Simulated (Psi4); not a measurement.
Run report: GaH$_{2}$F, property calculation

The run: property calculation of GaH$_{2}$F, SMILES [H][Ga]([H])[F]. Method and program: PBE/def2-SVP, RKS (Psi4 1.11).

The geometry comes from this level: GFN2-xTB.

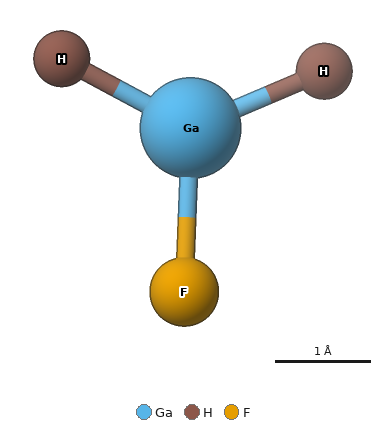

*The structure (ball-and-stick view, seen at a tilt). Sticks mark near contacts.*

Bond lengths as drawn: F–Ga 1.73 Å and Ga–H 1.54 Å.

Input (fgah2.dat)
```
memory 1.6 GB

molecule mol {
  0 1
  Ga     0.051230     0.085260     0.000790
  H      1.586900    -0.059960     0.013870
  H     -0.797470     1.373580    -0.018980
  F     -0.840670    -1.398880     0.004310
  symmetry c1
}

set basis def2-SVP
set puream true
set scf_type pk
set dft_radial_points 99
set dft_spherical_points 590

energy_value, wavefunction = energy('pbe', return_wfn=True)
oeprop(wavefunction, 'DIPOLE', 'QUADRUPOLE', 'MULLIKEN_CHARGES', 'LOWDIN_CHARGES', title='PBE')
```

Hardware: 1 thread of Intel Xeon @ 2.50GHz (Skylake/Cascade Lake), 16 GiB of memory available, shared host.

Command:
```bash
psi4 -i fgah2.dat -o fgah2.out -n 1
```

What the program printed
```
Psi4 1.11 release

   => Loading Basis Set <=

    Name: DEF2-SVP
    Role: ORBITAL
    Keyword: BASIS

         ---------------------------------------------------------
                                   SCF
                              RKS Reference
                        1 Threads,   1525 MiB Core
         ---------------------------------------------------------

  ==> Geometry <==

    Molecular point group: c1
    Full point group: C1

    Geometry (in Angstrom), charge = 0, multiplicity = 1:

       Center              X                  Y                   Z               Mass
    ------------   -----------------  -----------------  -----------------  -----------------
         GA           0.180702664775     0.300693323507    -0.000668582157    68.925573500000
         H            1.716372664775     0.155473323507     0.012411417843     1.007825032230
         H           -0.667997335225     1.589013323507    -0.020438582157     1.007825032230
         F           -0.711197335225    -1.183446676493     0.002851417843    18.998403162730

  Running in c1 symmetry.

  Rotational constants: A =      4.32140  B =      0.36030  C =      0.33257 [cm^-1]
  Rotational constants: A = 129552.35482  B =  10801.50923  C =   9970.23756 [MHz]
  Nuclear repulsion =  110.158828852668748

  Charge       = 0
  Multiplicity = 1
  Electrons    = 42
  Nalpha       = 21
  Nbeta        = 21

  ==> Algorithm <==

  SCF Algorithm Type is PK.
  DIIS enabled.
  MOM disabled.
  Fractional occupation disabled.
  Guess Type is SAD.
  Energy threshold   = 1.00e-06
  Density threshold  = 1.00e-06
  Integral threshold = 1.00e-12

  ==> Primary Basis <==

  Basis Set: DEF2-SVP
    Blend: DEF2-SVP
    Number of shells: 24
    Number of basis functions: 56
    Number of Cartesian functions: 60
    Spherical Harmonics?: true
    Max angular momentum: 2

  ==> DFT Potential <==

   => LibXC <=

    Version 7.1.2

   => Composite Functional: PBE <=

    PBE GGA Exchange-Correlation Functional

    Deriv               =              1
    GGA                 =           TRUE
    Meta                =          FALSE

    Exchange Hybrid     =          FALSE
    MP2 Hybrid          =          FALSE

   => Exchange Functionals <=

    1.0000     XC_GGA_X_PBE

   => Correlation Functionals <=

    1.0000     XC_GGA_C_PBE

   => LibXC Density Thresholds  <==

    XC_GGA_C_PBE:  1.00E-12
    XC_GGA_X_PBE:  1.00E-15

   => Molecular Quadrature <=

    Radial Scheme          =       TREUTLER
    Pruning Scheme         =           NONE
    Nuclear Scheme         =       TREUTLER

    Blocking Scheme        =         OCTREE
    BS radius alpha        =              1
    Pruning alpha          =              1
    Radial Points          =             99
    Spherical Points       =            590
    Total Points           =         224019
    Total Blocks           =           1672
    Max Points             =            256
    Max Functions          =             56
    Weights Tolerance      =       1.00E-15

  ==> Integral Setup <==

  Using in-core PK algorithm.
   Calculation information:
      Number of atoms:                   4
      Number of AO shells:              24
      Number of primitives:             52
      Number of atomic orbitals:        60
      Number of basis functions:        56

      Integral cutoff                 1.00e-12
      Number of threads:                 1

  Performing in-core PK
  Using 2548812 doubles for integral storage.
  We computed 44162 shell quartets total.
  Whereas there are 45150 unique shell quartets.

  ==> DiskJK: Disk-Based J/K Matrices <==

    J tasked:                  Yes
    K tasked:                   No
    wK tasked:                  No
    Memory [MiB]:              850
    Schwarz Cutoff:          1E-12

  Cached 100.0% of DFT collocation blocks in 0.287 [GiB].

  Minimum eigenvalue in the overlap matrix is 3.6956518528E-02.
  Reciprocal condition number of the overlap matrix is 1.0521533584E-02.
    Using symmetric orthogonalization.

  ==> Pre-Iterations <==

  SCF Guess: Superposition of Atomic Densities via on-the-fly atomic UHF (no occupation information).

   -------------------------
    Irrep   Nso     Nmo
   -------------------------
     A         56      56
   -------------------------
    Total      56      56
   -------------------------

  ==> Iterations <==

                        Total Energy        Delta E     RMS |[F,P]|

   @RKS iter SAD: -2021.97682879829449   -2.02198e+03   0.00000e+00
   @RKS iter   1: -2023.40030492782194   -1.42348e+00   4.56634e-02 ADIIS/DIIS
   @RKS iter   2: -1984.14162967690436    3.92587e+01   1.64813e-01 ADIIS
   @RKS iter   3: -2023.11731228547637   -3.89757e+01   6.14704e-02 ADIIS/DIIS
   @RKS iter   4: -2025.18500806432735   -2.06770e+00   3.68690e-03 ADIIS/DIIS
   @RKS iter   5: -2025.19634554346862   -1.13375e-02   8.39635e-04 ADIIS/DIIS
   @RKS iter   6: -2025.19678687009605   -4.41327e-04   5.26292e-04 ADIIS/DIIS
   @RKS iter   7: -2025.19710298989344   -3.16120e-04   6.68690e-05 DIIS
   @RKS iter   8: -2025.19710675050555   -3.76061e-06   1.08087e-05 DIIS
   @RKS iter   9: -2025.19710696320794   -2.12702e-07   8.57824e-07 DIIS
  Energy and wave function converged.

  ==> Post-Iterations <==

   Electrons on quadrature grid:
      Ntotal   =   41.9999993396 ; deviation = -6.604e-07

    Orbital Energies [Eh]
    ---------------------

    Doubly Occupied:

       1A   -370.918692     2A    -45.338723     3A    -40.197007
       4A    -40.192063     5A    -40.192030     6A    -24.216221
       7A     -5.289977     8A     -3.625732     9A     -3.614322
      10A     -3.612080    11A     -1.007666    12A     -0.757219
      13A     -0.754431    14A     -0.751798    15A     -0.748505
      16A     -0.742663    17A     -0.427303    18A     -0.331523
      19A     -0.330938    20A     -0.322843    21A     -0.270161

    Virtual:

      22A     -0.083680    23A     -0.016522    24A      0.025523
      25A      0.082647    26A      0.109895    27A      0.213331
      28A      0.235835    29A      0.282390    30A      0.298376
      31A      0.368531    32A      0.414179    33A      0.441807
      34A      0.470234    35A      0.711396    36A      0.729845
      37A      1.180199    38A      1.207696    39A      1.218134
      40A      1.437463    41A      1.548766    42A      1.560885
      43A      1.561500    44A      1.663301    45A      1.734188
      46A      1.793769    47A      1.915462    48A      1.927670
      49A      1.941654    50A      2.309173    51A      2.354238
      52A      3.014363    53A      3.022061    54A      3.042265
      55A      3.078831    56A      3.437048

    Final Occupation by Irrep:
              A
    DOCC [    21 ]
    NA   [    21 ]
    NB   [    21 ]

  @RKS Final Energy: -2025.19710696320794

   => Energetics <=

    Nuclear Repulsion Energy =            110.1588288526687478
    One-Electron Energy =               -3043.2325652336248822
    Two-Electron Energy =                 993.7263083213339314
    DFT Exchange-Correlation Energy =     -85.8496789035855130
    Empirical Dispersion Energy =           0.0000000000000000
    VV10 Nonlocal Energy =                  0.0000000000000000
    Total Energy =                      -2025.1971069632079434

Computation Completed

Properties will be evaluated at   0.000000,   0.000000,   0.000000 [a0]

Properties computed using the SCF density matrix

 Multipole Moments:

 ------------------------------------------------------------------------------------
     Multipole            Electronic (a.u.)      Nuclear  (a.u.)        Total (a.u.)
 ------------------------------------------------------------------------------------

 L = 1.  Multiply by 2.5417464519 to convert [e a0] to [Debye]
 Dipole X            :         -0.1271711            0.4712635            0.3440924
 Dipole Y            :         -0.2115662            0.7841600            0.5725938
 Dipole Z            :          0.0061135           -0.0058401            0.0002734
 Magnitude           :                                                    0.6680294

 ------------------------------------------------------------------------------------

	total time  =          7 seconds =       0.12 minutes

Properties will be evaluated at   0.000000,   0.000000,   0.000000 [a0]

Properties computed using the PBE density matrix

 Multipole Moments:

 ------------------------------------------------------------------------------------
     Multipole            Electronic (a.u.)      Nuclear  (a.u.)        Total (a.u.)
 ------------------------------------------------------------------------------------

 L = 1.  Multiply by 2.5417464519 to convert [e a0] to [Debye]
 Dipole X            :         -0.1271711            0.4712635            0.3440924
 Dipole Y            :         -0.2115662            0.7841600            0.5725938
 Dipole Z            :          0.0061135           -0.0058401            0.0002734
 Magnitude           :                                                    0.6680294

 L = 2.  Multiply by 1.3450342976 to convert [e a0^2] to [Debye ang]
 Quadrupole XX       :        -49.9160526           31.9846973          -17.9313553
 Quadrupole XY       :        -30.8116762           30.2283111           -0.5833651
 Quadrupole XZ       :         -0.0715017            0.0462774           -0.0252243
 Quadrupole YY       :        -82.6776417           64.1254695          -18.5521722
 Quadrupole YZ       :          0.2686156           -0.2397978            0.0288177
 Quadrupole ZZ       :        -14.4954364            0.0023527          -14.4930837
 Traceless XX        :         -0.8863424           -0.0528092           -0.9391516
 Traceless YY        :        -33.6479315           32.0879630           -1.5599685
 Traceless ZZ        :         34.5342739          -32.0351538            2.4991200

 ------------------------------------------------------------------------------------
  Mulliken Charges: (a.u.)
   Center  Symbol    Alpha    Beta     Spin     Total
       1    GA    15.24551 15.24551  0.00000  0.50898
       2     H     0.54155  0.54155  0.00000 -0.08309
       3     H     0.54155  0.54155  0.00000 -0.08310
       4     F     4.67139  4.67139  0.00000 -0.34279

   Total alpha = 21.00000, Total beta = 21.00000, Total charge =  0.00000

  Lowdin Charges: (a.u.)
   Center  Symbol    Alpha    Beta     Spin     Total
       1    GA    15.34541 15.34541  0.00000  0.30919
       2     H     0.53803  0.53803  0.00000 -0.07605
       3     H     0.53801  0.53801  0.00000 -0.07602
       4     F     4.57856  4.57856  0.00000 -0.15712

  Total alpha = 21.00000, Total beta = 21.00000, Total charge =  0.00000

    Psi4 run time: 0:00:06.18
```

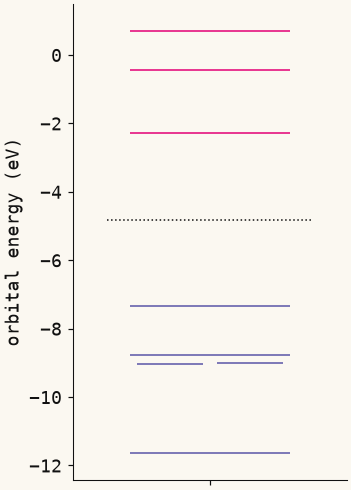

*Orbital energies near the frontier; the dotted line parts filled from empty levels, and levels within 0.02 eV of each other stand side by side.*

Highest filled −7.35 eV, lowest empty −2.28 eV, 5.07 eV apart.

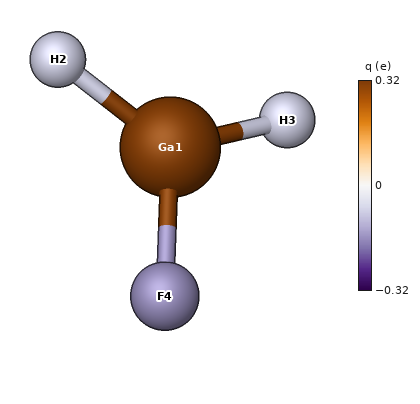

*Löwdin charges, as the colour of each atom (ball-and-stick view, seen at a tilt; atoms are numbered from 1 in the order of the input).*

By element: Ga +0.31, H −0.08 and F −0.16 e.

Results in brief

```tsv
quantity	value
outcome	converged
total energy	−2025.197107 hartree
basis functions	56
HOMO	−7.35 eV
LUMO	−2.28 eV
dipole moment	1.70 D
wall time	7.5 s
peak memory	0.54 GiB
```
